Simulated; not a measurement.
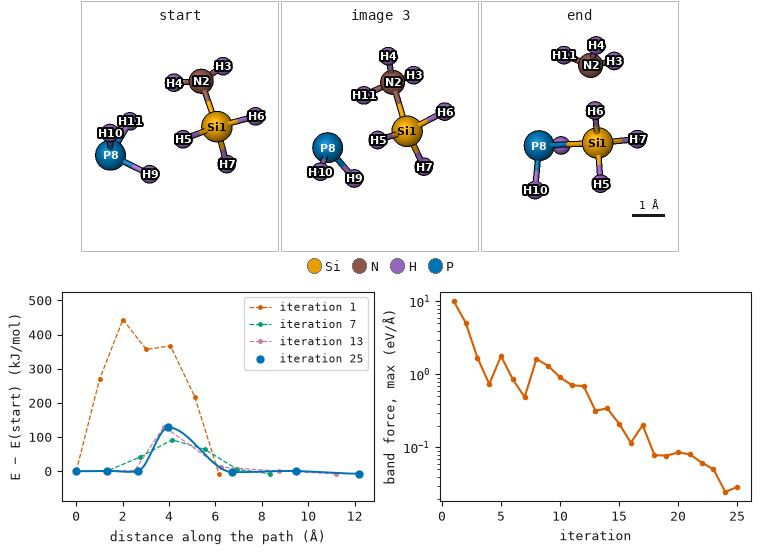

NEB run on SiPNH8, made up at the start of SiNH5 and PH3. Images are numbered from 0 (start) to 6 (end). The plot follows the band through its iterations. Style: ball-and-stick. Shown at a tilt.

The calculation used RKS PBE-D4/6-31G*. Set-up: 5 movable images; climbing image; force threshold 0.03 eV/Å; iteration limit 60; starting path through a guess of the saddle point.

### How did the profile develop, and is the result final?

The run is converged, with reservations. The band converged in 25 iterations. The largest component of the band force went from 10 to 0.029 eV/Å. The climbing image converged on the top of the path. Its vibrational analysis gives one imaginary mode (314i cm⁻¹), as a transition state must have. The first iteration put the highest image at 444.2 kJ/mol. Forward barrier 128.2 kJ/mol, backward barrier 135.4 kJ/mol, with image 3 at the top; the reaction energy is −7.2 kJ/mol.

Limits of the set-up: the start holds two separate molecules, 2.5 Å apart at their closest, whose relative position is a soft coordinate.

Cost: 2.3 min on 1 thread of Intel(R) Xeon(R) 6975P-C (Granite Rapids), with other jobs on the host, peak memory 0.14 GiB.
